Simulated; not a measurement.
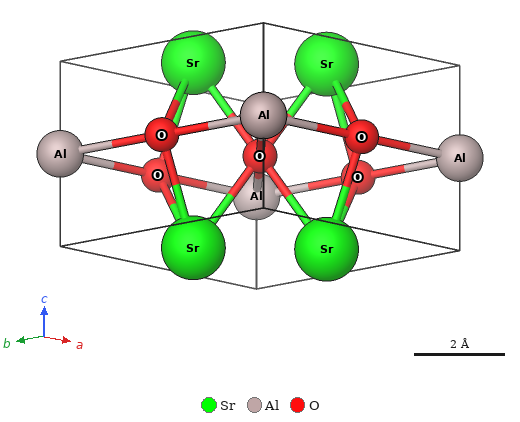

Figure 1. The structure as given in the input (ball-and-stick view of the cell of the calculation, seen at an oblique angle). An atom can appear more than once, as a periodic image.

## Run report: Sr₂AlO₃, geometry relaxation (part 1 of 2)

The run: geometry relaxation of Sr₂AlO₃ (6 atoms in the cell). Method and program: DFT PBE, scalar-relativistic, plane waves, PAW, spin-polarised.

The structure was made by a generator, so it may or may not be a known phase. Figures and captions count atoms from 1; the log counts them from 0 in places.

**What the program printed**
```
Engine: dft, x86_64-unknown-linux-gnu
Pseudopotentials: kind: paw
Pseudopotential: Sr, paw, valence charge 10, recommended cutoff 420 eV (normal), Sr.paw
Pseudopotential: Al, paw, valence charge 3, recommended cutoff 420 eV (normal), Al.paw
Pseudopotential: O, paw, valence charge 6, recommended cutoff 420 eV (normal), O.paw
Functional definition: PBE
  parameter kappa = 0.804
  parameter beta = 0.06672455060314922
  exchange = pbe_x(kappa = kappa, mu = beta*pi^2/3)
  correlation = pbe_c(beta = beta)
Crystal: 6 atoms, lattice volume = 103.249 Å³
Basis set: ecut = 420 eV, 2025 PW (Γ), exchange–correlation on 72×72×60 points (8 copies of the dense FFT grid, shifted against one another)
Bands: 28, of which v1, the nominal top of the filled ones, is band 21 counted from 1 (20 counted from 0)
Symmetry: 24 space group operations
Space group: P6/mmm (ITA 191), of the structure as read, at distance tolerance 4.7e-5 Å
Magnetic group: BNS 191.233 (UNI 1463), of the structure as read, at distance tolerance 4.7e-5 Å
k-points: 21 of 144
Non-local potential: Sr, projectors of the file, l = 0: 3, l = 1: 2, l = 2: 2
Non-local potential: Al, projectors of the file, l = 0: 2, l = 1: 2, l = 2: 1
Non-local potential: O, projectors of the file, l = 0: 2, l = 1: 2, l = 2: 1
PAW form: soft (Blöchl's): semilocal exchange-correlation on the pseudo side does not see the compensation charge
PAW one-centre angular grid: Sr, 110 points (default); XC on 64 Gauss nodes
PAW one-centre angular grid: Al, 110 points (default); XC on 64 Gauss nodes
PAW one-centre angular grid: O, 110 points (default); XC on 64 Gauss nodes
Initial density: superposition of atomic densities (chi_scale 0.1, normalization cell, long waves kept (reshape's long-wave potential 0.02 eV rms))
Starting moments: Σ|m| = 3 μB on 3 of 6 sites
Initial wavefunctions: pseudopotential atomic-orbital guess
Functional: x = pbe(κ = 0.804, μ = 0.2195149727645171), c = pbe(β = 0.06672455060314922)
SCF iter   1: F=—  HF=-9331.791023 eV  |F-HF|=—  |Δ(HF+E_count)|=         —  Δρ=9.50e-2 (↑9.50e-2 ↓6.21e-2)  dr2=3.98e1  dr2_m=4.36e-1  M=1.466 μB ∫|m|=1.892 μB  β_m=0.30  ethr=3.10e-3  ⟨swp⟩=11.6  Hψ=8411  notcnv=0
preconditioner: auto → Kerker (q_TF=auto, 2.339 Å⁻¹)  [metal: Δε(μ)=0.012 eV  Ē_g=12.497 eV  σ=0.100 eV  W_gap=0.07  n_scr=20 (ndim 8)  ℏωp=22.2 eV  f_vac=0.000  D(μ)=7.12/eV (n_scr^D=70)]
spin=Collinear: Kerker preconditioning applied to the charge; magnetization (m = ρ↑ − ρ↓) channel mixes plain (no charge-response kernel on spin).
SCF iter   2: F=—  HF=-9327.597862 eV  |F-HF|=—  |Δ(HF+E_count)|=    4.19e0  Δρ=2.91e-2 (↑2.30e-2 ↓2.91e-2)  dr2=3.28e0  dr2_m=3.66e-1  M=1.098 μB ∫|m|=1.728 μB  β_m=0.30  ethr=3.10e-3  ⟨swp⟩=3.6  Hψ=2759  notcnv=0  defer=77
SCF iter   3: F=—  HF=-9327.294980 eV  |F-HF|=—  |Δ(HF+E_count)|=   3.03e-1  Δρ=2.09e-2 (↑1.82e-2 ↓2.09e-2)  dr2=1.96e0  dr2_m=2.11e-1  M=1.132 μB ∫|m|=1.662 μB  β_m=0.30  ethr=3.10e-3  ⟨swp⟩=2.3  Hψ=1561  notcnv=0  defer=75
SCF iter   4: F=—  HF=-9326.738782 eV  |F-HF|=—  |Δ(HF+E_count)|=   5.56e-1  Δρ=1.44e-2 (↑1.44e-2 ↓1.06e-2)  dr2=1.56e-1  dr2_m=1.15e-1  M=1.262 μB ∫|m|=1.660 μB  β_m=0.30  ethr=3.10e-3  ⟨swp⟩=3.6  Hψ=2386  notcnv=0  defer=76
SCF iter   5: F=—  HF=-9326.745352 eV  |F-HF|=—  |Δ(HF+E_count)|=   6.57e-3  Δρ=9.66e-3 (↑8.52e-3 ↓9.66e-3)  dr2=2.91e-2  dr2_m=6.89e-2  M=1.258 μB ∫|m|=1.606 μB  β_m=0.30  ethr=3.80e-4  ⟨swp⟩=2.8  Hψ=1964  notcnv=0  defer=74
SCF iter   6: F=—  HF=-9326.771819 eV  |F-HF|=—  |Δ(HF+E_count)|=   2.65e-2  Δρ=8.76e-3 (↑5.34e-3 ↓8.76e-3)  dr2=3.37e-2  dr2_m=4.13e-2  M=1.257 μB ∫|m|=1.565 μB  β_m=0.30  ethr=7.10e-5  ⟨swp⟩=2.1  Hψ=1949  notcnv=0  defer=74
Mixer restart at iter 6: flushing history
spin-set hold released at iteration 6 (site moments contracting): the magnetisation degrees of freedom join the quasi-Newton model from the next iteration; the mixer history was flushed
SCF iter   7: F=—  HF=-9326.777764 eV  |F-HF|=—  |Δ(HF+E_count)|=   5.94e-3  Δρ=5.77e-3 (↑4.62e-3 ↓5.77e-3)  dr2=6.55e-3  dr2_m=2.45e-2  M=1.258 μB ∫|m|=1.547 μB  β_m=0.58  ethr=7.10e-5  ⟨swp⟩=2.1  Hψ=1406  notcnv=0  defer=74
SCF iter   8: F=—  HF=-9326.792055 eV  |F-HF|=—  |Δ(HF+E_count)|=   1.43e-2  Δρ=2.43e-3 (↑1.29e-3 ↓2.43e-3)  dr2=2.27e-3  dr2_m=3.01e-3  M=1.254 μB ∫|m|=1.488 μB  β_m=0.64  ethr=1.60e-5  ⟨swp⟩=2.1  Hψ=1880  notcnv=0  defer=74
SCF iter   9: F=—  HF=-9326.793672 eV  |F-HF|=—  |Δ(HF+E_count)|=   1.62e-3  Δρ=2.82e-4 (↑2.82e-4 ↓2.48e-4)  dr2=6.21e-5  dr2_m=5.45e-5  M=1.253 μB ∫|m|=1.452 μB  β_m=0.82  ethr=5.55e-6  ⟨swp⟩=2.1  Hψ=1867  notcnv=0  defer=80
SCF iter  10: F=—  HF=-9326.793716 eV  |F-HF|=—  |Δ(HF+E_count)|=   4.41e-5  Δρ=7.32e-5 (↑4.71e-5 ↓7.32e-5)  dr2=2.15e-6  dr2_m=3.13e-6  M=1.252 μB ∫|m|=1.443 μB  β_m=0.91  ethr=1.51e-7  ⟨swp⟩=2.1  Hψ=1936  notcnv=0  defer=83
SCF iter  11: F=—  HF=-9326.793718 eV  |F-HF|=—  |Δ(HF+E_count)|=   2.54e-6  Δρ=1.40e-5 (↑6.72e-6 ↓1.40e-5)  dr2=1.52e-7  dr2_m=5.73e-8  M=1.252 μB ∫|m|=1.441 μB  β_m=0.96  ethr=5.24e-9  ⟨swp⟩=2.2  Hψ=1907  notcnv=0  defer=83
SCF iter  12: F=-9326.793719 eV  HF=-9326.793719 eV  |F-HF|=2.00e-9  |Δ(HF+E_count)|=   9.11e-8  Δρ=1.71e-6 (↑1.51e-6 ↓1.71e-6)  dr2=1.13e-8  dr2_m=3.00e-10  M=1.252 μB ∫|m|=1.441 μB  ethr=2.44e-10  ⟨swp⟩=13.2  Hψ=6543  notcnv=0
SCF 1 converged in 12 iterations: F = -9326.793719 eV  dr2 = 1.13e-8
  greatest PAW one-centre occupation: 0.986 electrons in one spin orbital (limit 2), on the Sr atom at site 1 (counted from 0), in its partial waves of l = 0
relax step   1: F+E_penalty+E_count = -9326.79371853 eV  Δ(F+E_penalty+E_count) = +0.000e0 eV  max|allowed force component| = 1.110e-16 eV/Å  Δτ_max = 0.0000 Å  P = -6.454 GPa  Ω = 103.249 Å³  (12 SCF iters, dr2 threshold 1.00e-7 eV, accepted)
Crystal: 6 atoms, lattice volume = 99.926 Å³
Basis set: ecut = 420 eV, 1941 PW (Γ), exchange–correlation on 72×72×60 points (8 copies of the dense FFT grid, shifted against one another)
Initial density: handed on by an earlier stage of this run
Starting moments: Σ|m| = 3 μB on 3 of 6 sites; this step starts from the density that it was given
Initial wavefunctions: those handed on with the density
iter 1 solved again at ethr=1.51e-4 eV; its pass at ethr=3.10e-3 eV (dr2=6.19e-2 eV) is discarded
SCF iter   1: F=—  HF=-9327.699615 eV  |F-HF|=—  |Δ(HF+E_count)|=         —  Δρ=5.10e-3 (↑2.22e-3 ↓5.10e-3)  dr2=6.23e-2  dr2_m=5.37e-3  M=1.177 μB ∫|m|=1.348 μB  β_m=0.30  ethr=1.51e-4  ⟨swp⟩=1.1  Hψ=7416  notcnv=0
preconditioner: auto → Kerker (q_TF=auto, 2.352 Å⁻¹)  [metal: Δε(μ)=0.064 eV  Ē_g=13.142 eV  σ=0.100 eV  W_gap=0.35  n_scr=20 (ndim 8)  ℏωp=22.6 eV  f_vac=0.000  D(μ)=1.27/eV (n_scr^D=8)]
spin=Collinear: Kerker preconditioning applied to the charge; magnetization (m = ρ↑ − ρ↓) channel mixes plain (no charge-response kernel on spin).
SCF iter   2: F=—  HF=-9327.693391 eV  |F-HF|=—  |Δ(HF+E_count)|=   6.22e-3  Δρ=2.90e-3 (↑1.71e-3 ↓2.90e-3)  dr2=2.40e-2  dr2_m=2.64e-3  M=1.182 μB ∫|m|=1.350 μB  β_m=0.47  ethr=1.51e-4  ⟨swp⟩=1.0  Hψ=1176  notcnv=0
SCF iter   3: F=—  HF=-9327.690159 eV  |F-HF|=—  |Δ(HF+E_count)|=   3.23e-3  Δρ=1.16e-3 (↑8.42e-4 ↓1.16e-3)  dr2=7.56e-3  dr2_m=3.23e-4  M=1.185 μB ∫|m|=1.346 μB  β_m=0.61  ethr=5.86e-5  ⟨swp⟩=1.1  Hψ=1181  notcnv=0
SCF iter   4: F=—  HF=-9327.688070 eV  |F-HF|=—  |Δ(HF+E_count)|=   2.09e-3  Δρ=4.86e-4 (↑3.33e-4 ↓4.86e-4)  dr2=5.59e-4  dr2_m=7.41e-5  M=1.190 μB ∫|m|=1.345 μB  β_m=0.81  ethr=1.84e-5  ⟨swp⟩=2.4  Hψ=1697  notcnv=0
SCF iter   5: F=—  HF=-9327.688089 eV  |F-HF|=—  |Δ(HF+E_count)|=   1.92e-5  Δρ=1.89e-4 (↑1.89e-4 ↓1.40e-4)  dr2=9.16e-5  dr2_m=1.17e-6  M=1.193 μB ∫|m|=1.349 μB  β_m=0.90  ethr=1.36e-6  ⟨swp⟩=2.1  Hψ=1822  notcnv=0
SCF iter   6: F=—  HF=-9327.688077 eV  |F-HF|=—  |Δ(HF+E_count)|=   1.16e-5  Δρ=3.05e-5 (↑2.00e-5 ↓3.05e-5)  dr2=3.25e-6  dr2_m=1.17e-7  M=1.193 μB ∫|m|=1.350 μB  β_m=0.95  ethr=2.23e-7  ⟨swp⟩=2.0  Hψ=1581  notcnv=0
SCF iter   7: F=-9327.688077 eV  HF=-9327.688077 eV  |F-HF|=1.02e-7  |Δ(HF+E_count)|=   2.59e-7  Δρ=6.38e-6 (↑4.17e-6 ↓6.38e-6)  dr2=1.95e-7  dr2_m=8.72e-9  M=1.193 μB ∫|m|=1.350 μB  ethr=1.46e-9  ⟨swp⟩=8.3  Hψ=5628  notcnv=0
SCF 2 converged in 7 iterations: F = -9327.688077 eV  dr2 = 1.95e-7
[... from here on the iterations of each SCF are left out, up to the last one ...]
relax step   2: F+E_penalty+E_count = -9327.68807688 eV  Δ(F+E_penalty+E_count) = -8.944e-1 eV  max|allowed force component| = 1.141e-16 eV/Å  Δτ_max = 0.0000 Å  P = -3.327 GPa  Ω = 99.926 Å³  energy of the carried Pulay correction = +7.759e-3 eV  (7 SCF iters, dr2 threshold 6.00e-7 eV, accepted)
Crystal: 6 atoms, lattice volume = 98.214 Å³
Basis set: ecut = 420 eV, 1891 PW (Γ), exchange–correlation on 72×72×60 points (8 copies of the dense FFT grid, shifted against one another)
preconditioner: auto → Kerker (q_TF=auto, 2.359 Å⁻¹)  [metal: Δε(μ)=0.019 eV  Ē_g=13.292 eV  σ=0.100 eV  W_gap=0.11  n_scr=20 (ndim 8)  ℏωp=22.8 eV  f_vac=0.000  D(μ)=4.00/eV (n_scr^D=26)]
spin=Collinear: Kerker preconditioning applied to the charge; magnetization (m = ρ↑ − ρ↓) channel mixes plain (no charge-response kernel on spin).
SCF 3 converged in 10 iterations: F = -9328.442575 eV  dr2 = 1.90e-10
relax step   3: F+E_penalty+E_count = -9328.44257547 eV  Δ(F+E_penalty+E_count) = -7.545e-1 eV  max|allowed force component| = 8.982e-17 eV/Å  Δτ_max = 0.0000 Å  P = +0.055 GPa  Ω = 98.214 Å³  energy of the carried Pulay correction = +1.177e-2 eV  (10 SCF iters, dr2 threshold 6.00e-7 eV, accepted)
Crystal: 6 atoms, lattice volume = 99.347 Å³
Basis set: ecut = 420 eV, 1963 PW (Γ), exchange–correlation on 72×72×60 points (8 copies of the dense FFT grid, shifted against one another)
preconditioner: auto → Kerker (q_TF=auto, 2.354 Å⁻¹)  [metal: Δε(μ)=0.004 eV  Ē_g=13.314 eV  σ=0.100 eV  W_gap=0.02  n_scr=26 (ndim 8)  ℏωp=22.7 eV  f_vac=0.000  D(μ)=4.97/eV (n_scr^D=44)]
spin=Collinear: Kerker preconditioning applied to the charge; magnetization (m = ρ↑ − ρ↓) channel mixes plain (no charge-response kernel on spin).
SCF 4 converged in 11 iterations: F = -9329.086087 eV  dr2 = 9.59e-11
relax step   4: F+E_penalty+E_count = -9329.08608672 eV  Δ(F+E_penalty+E_count) = -6.435e-1 eV  max|allowed force component| = 5.180e-18 eV/Å  Δτ_max = 0.0000 Å  P = +2.298 GPa  Ω = 99.347 Å³  energy of the carried Pulay correction = +8.799e-3 eV  (11 SCF iters, dr2 threshold 6.00e-7 eV, accepted)
Crystal: 6 atoms, lattice volume = 103.921 Å³
Basis set: ecut = 420 eV, 2089 PW (Γ), exchange–correlation on 72×72×60 points (8 copies of the dense FFT grid, shifted against one another)
preconditioner: auto → Kerker (q_TF=auto, 2.337 Å⁻¹)  [metal: Δε(μ)=0.011 eV  Ē_g=13.102 eV  σ=0.100 eV  W_gap=0.06  n_scr=26 (ndim 8)  ℏωp=22.2 eV  f_vac=0.000  D(μ)=5.78/eV (n_scr^D=56)]
spin=Collinear: Kerker preconditioning applied to the charge; magnetization (m = ρ↑ − ρ↓) channel mixes plain (no charge-response kernel on spin).
SCF 5 converged in 10 iterations: F = -9329.453705 eV  dr2 = 4.00e-9
relax step   5: F+E_penalty+E_count = -9329.45370504 eV  Δ(F+E_penalty+E_count) = -3.676e-1 eV  max|allowed force component| = 2.448e-17 eV/Å  Δτ_max = 0.0000 Å  P = +1.246 GPa  Ω = 103.921 Å³  energy of the carried Pulay correction = -2.282e-3 eV  (10 SCF iters, dr2 threshold 6.00e-7 eV, accepted)
Crystal: 6 atoms, lattice volume = 107.458 Å³
Basis set: ecut = 420 eV, 2099 PW (Γ), exchange–correlation on 72×72×60 points (8 copies of the dense FFT grid, shifted against one another)
preconditioner: auto → Kerker (q_TF=auto, 2.324 Å⁻¹)  [metal: Δε(μ)=0.025 eV  Ē_g=12.944 eV  σ=0.100 eV  W_gap=0.14  n_scr=26 (ndim 8)  ℏωp=21.8 eV  f_vac=0.000  D(μ)=6.29/eV (n_scr^D=68)]
spin=Collinear: Kerker preconditioning applied to the charge; magnetization (m = ρ↑ − ρ↓) channel mixes plain (no charge-response kernel on spin).
SCF 6 converged in 9 iterations: F = -9329.511576 eV  dr2 = 1.08e-7
relax step   6: F+E_penalty+E_count = -9329.51157605 eV  Δ(F+E_penalty+E_count) = -5.787e-2 eV  max|allowed force component| = 1.850e-17 eV/Å  Δτ_max = 0.0000 Å  P = -0.207 GPa  Ω = 107.458 Å³  energy of the carried Pulay correction = -1.051e-2 eV  (9 SCF iters, dr2 threshold 6.00e-7 eV, accepted)
Basis set: ecut = 420 eV, 2099 PW (Γ), exchange–correlation on 80×80×48 points (8 copies of the dense FFT grid, shifted against one another)
Initial wavefunctions: pseudopotential atomic-orbital guess (no wavefunctions were taken with the density)
preconditioner: auto → Kerker (q_TF=auto, 2.324 Å⁻¹)  [metal: Δε(μ)=0.025 eV  Ē_g=12.913 eV  σ=0.100 eV  W_gap=0.14  n_scr=26 (ndim 8)  ℏωp=21.8 eV  f_vac=0.000  D(μ)=5.96/eV (n_scr^D=56)]
spin=Collinear: Kerker preconditioning applied to the charge; magnetization (m = ρ↑ − ρ↓) channel mixes plain (no charge-response kernel on spin).
SCF 7 converged in 8 iterations: F = -9329.720505 eV  dr2 = 7.79e-10
relax step   7: F+E_penalty+E_count = -9329.72050470 eV  Δ(F+E_penalty+E_count) = -2.089e-1 eV  max|allowed force component| = 1.118e-17 eV/Å  Δτ_max = 0.0000 Å  P = +1.894 GPa  Ω = 107.458 Å³  stress off target by 2.75e0 GPa  SCF on the basis re-selected at this cell (its energy is not comparable with the rows above)  (8 SCF iters)
basis re-selected at this cell: Δ(F+E_penalty+E_count) = -2.089e-1 eV, ΔP = +2.101 GPa vs the last step (what re-selecting the basis moved, of the pressure what is left beyond the Pulay correction that the steps carried, after the strain that the cell walked since its last selection, with what the two solves' SCF thresholds leave and, on support functions, any second-order correction that the steps lacked; it is no measure of the basis error at this ecutwfc). The dense FFT grid was sized anew with the basis: this SCF ran on 40×40×24 points, the steps before it on 36×36×30, so part of this shift can come from that change (see relax.cell in the input reference). This SCF's stress stands 2.75e0 GPa from its target on what of the cell is left free (relax.cell.stress_tol is 4.00e-1 GPa) and its largest allowed force component is 1.12e-17 eV/Å (relax.f_tol is 4.00e-2 eV/Å): not within both, so this SCF does not close the relaxation
Crystal: 6 atoms, lattice volume = 111.091 Å³
Basis set: ecut = 420 eV, 2165 PW (Γ), exchange–correlation on 80×80×48 points (8 copies of the dense FFT grid, shifted against one another)
preconditioner: auto → Kerker (q_TF=auto, 2.311 Å⁻¹)  [metal: Δε(μ)=0.007 eV  Ē_g=12.802 eV  σ=0.100 eV  W_gap=0.04  n_scr=26 (ndim 8)  ℏωp=21.4 eV  f_vac=0.000  D(μ)=6.46/eV (n_scr^D=68)]
spin=Collinear: Kerker preconditioning applied to the charge; magnetization (m = ρ↑ − ρ↓) channel mixes plain (no charge-response kernel on spin).
SCF 8 converged in 10 iterations: F = -9329.765037 eV  dr2 = 2.97e-9
relax step   8: F+E_penalty+E_count = -9329.76503659 eV  Δ(F+E_penalty+E_count) = -4.453e-2 eV  max|allowed force component| = 5.994e-17 eV/Å  Δτ_max = 0.0000 Å  P = +0.592 GPa  Ω = 111.091 Å³  energy of the carried Pulay correction = -8.369e-3 eV  (10 SCF iters, dr2 threshold 6.00e-7 eV, accepted)
Crystal: 6 atoms, lattice volume = 112.987 Å³
Basis set: ecut = 420 eV, 2225 PW (Γ), exchange–correlation on 80×80×48 points (8 copies of the dense FFT grid, shifted against one another)
preconditioner: auto → Kerker (q_TF=auto, 2.304 Å⁻¹)  [metal: Δε(μ)=0.005 eV  Ē_g=12.750 eV  σ=0.100 eV  W_gap=0.03  n_scr=26 (ndim 8)  ℏωp=21.2 eV  f_vac=0.000  D(μ)=6.31/eV (n_scr^D=68)]
spin=Collinear: Kerker preconditioning applied to the charge; magnetization (m = ρ↑ − ρ↓) channel mixes plain (no charge-response kernel on spin).
SCF 9 converged in 10 iterations: F = -9329.766286 eV  dr2 = 1.35e-9
relax step   9: F+E_penalty+E_count = -9329.76628621 eV  Δ(F+E_penalty+E_count) = -1.250e-3 eV  max|allowed force component| = 1.214e-17 eV/Å  Δτ_max = 0.0000 Å  P = -0.020 GPa  Ω = 112.987 Å³  energy of the carried Pulay correction = -1.368e-2 eV  (10 SCF iters, dr2 threshold 6.00e-7 eV, accepted)
Basis set: ecut = 420 eV, 2225 PW (Γ), exchange–correlation on 90×90×48 points (8 copies of the dense FFT grid, shifted against one another)
iter 1 solved again at ethr=4.41e-7 eV; its pass at ethr=3.10e-3 eV (dr2=1.81e-4 eV) is discarded
SCF iter   1: F=—  HF=-9329.783381 eV  |F-HF|=—  |Δ(HF+E_count)|=         —  Δρ=2.58e-4 (↑2.58e-4 ↓2.18e-4)  dr2=4.92e-5  dr2_m=1.17e-6  M=1.151 μB ∫|m|=1.245 μB  β_m=0.30  ethr=4.41e-7  ⟨swp⟩=3.3  Hψ=10320  notcnv=0
preconditioner: auto → Kerker (q_TF=auto, 2.304 Å⁻¹)  [metal: Δε(μ)=0.040 eV  Ē_g=12.779 eV  σ=0.100 eV  W_gap=0.22  n_scr=26 (ndim 8)  ℏωp=21.2 eV  f_vac=0.000  D(μ)=5.88/eV (n_scr^D=56)]
spin=Collinear: Kerker preconditioning applied to the charge; magnetization (m = ρ↑ − ρ↓) channel mixes plain (no charge-response kernel on spin).
SCF iter   2: F=—  HF=-9329.783573 eV  |F-HF|=—  |Δ(HF+E_count)|=   1.92e-4  Δρ=1.72e-4 (↑1.72e-4 ↓1.36e-4)  dr2=1.40e-5  dr2_m=4.75e-7  M=1.152 μB ∫|m|=1.246 μB  β_m=0.41  ethr=1.20e-7  ⟨swp⟩=2.1  Hψ=1566  notcnv=0
SCF iter   3: F=—  HF=-9329.783702 eV  |F-HF|=—  |Δ(HF+E_count)|=   1.28e-4  Δρ=1.01e-4 (↑1.01e-4 ↓7.96e-5)  dr2=4.68e-6  dr2_m=1.68e-7  M=1.152 μB ∫|m|=1.246 μB  β_m=0.70  ethr=3.42e-8  ⟨swp⟩=1.6  Hψ=1414  notcnv=0
SCF iter   4: F=—  HF=-9329.783768 eV  |F-HF|=—  |Δ(HF+E_count)|=   6.61e-5  Δρ=1.32e-5 (↑4.40e-6 ↓1.32e-5)  dr2=5.64e-7  dr2_m=4.53e-8  M=1.152 μB ∫|m|=1.246 μB  β_m=0.85  ethr=1.14e-8  ⟨swp⟩=2.0  Hψ=1953  notcnv=0
SCF iter   5: F=—  HF=-9329.783769 eV  |F-HF|=—  |Δ(HF+E_count)|=   1.73e-6  Δρ=3.62e-6 (↑2.87e-6 ↓3.62e-6)  dr2=9.27e-8  dr2_m=1.23e-9  M=1.152 μB ∫|m|=1.246 μB  β_m=0.90  ethr=1.38e-9  ⟨swp⟩=1.7  Hψ=1251  notcnv=0
SCF iter   6: F=—  HF=-9329.783768 eV  |F-HF|=—  |Δ(HF+E_count)|=   9.65e-7  Δρ=1.16e-6 (↑1.10e-6 ↓1.16e-6)  dr2=5.75e-9  dr2_m=7.23e-10  M=1.152 μB ∫|m|=1.246 μB  β_m=0.95  ethr=2.26e-10  ⟨swp⟩=1.9  Hψ=1333  notcnv=0
SCF iter   7: F=-9329.783768 eV  HF=-9329.783768 eV  |F-HF|=0.00e0  |Δ(HF+E_count)|=   4.25e-9  Δρ=5.86e-7 (↑2.34e-7 ↓5.86e-7)  dr2=9.14e-10  dr2_m=1.18e-10  M=1.152 μB ∫|m|=1.246 μB  ethr=9.37e-12  ⟨swp⟩=5.5  Hψ=4123  notcnv=0
SCF 10 converged in 7 iterations: F = -9329.783768 eV  dr2 = 9.14e-10
relax step  10: F+E_penalty+E_count = -9329.78376842 eV  Δ(F+E_penalty+E_count) = -1.748e-2 eV  max|allowed force component| = 1.812e-17 eV/Å  Δτ_max = 0.0000 Å  P = +0.063 GPa  Ω = 112.987 Å³  stress off target by 1.30e-1 GPa  SCF on the basis re-selected at this cell (its energy is not comparable with the rows above)  (7 SCF iters)
```

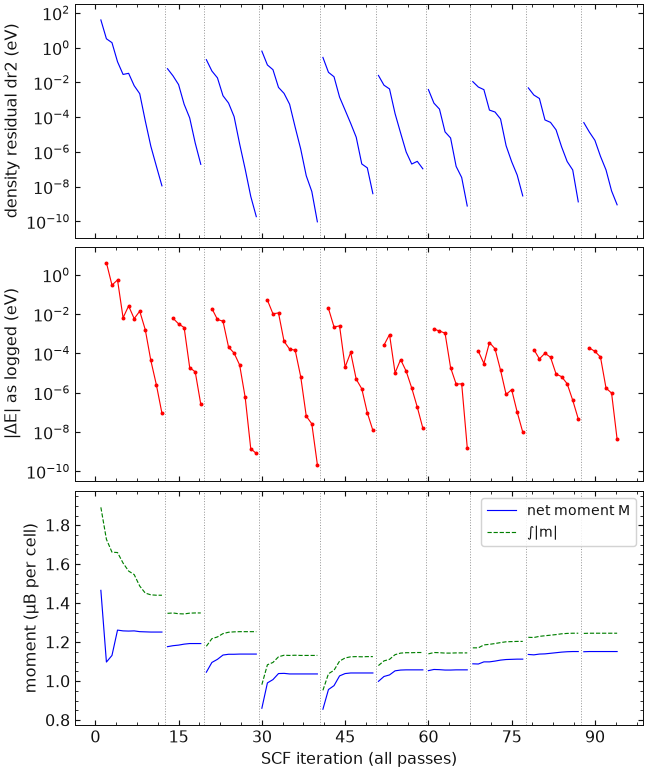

Figure 2. Convergence of the self-consistent field: density residual dr2, size of the energy change and magnetic moment against the SCF iteration. The dotted lines part the SCF passes of the relaxation: geometry steps, rejected trials and re-solves on a re-selected basis. The 10 passes take 7 to 12 iterations each, 94 in all. The net moment goes from 1.5 to 1.2 μB per cell.

The PBE cell relaxation behind this (6 atoms in its input) took 1.9 min on one thread of Intel Xeon at 2.7 GHz, with a peak memory of 0.46 GiB. Command: `dft run input.yaml --threads 1 --pin off --max-ram 2560MiB --backend cpu --events-out ev --progress --plain --runs-dir out`. The host was shared with other jobs. The program was a development build.
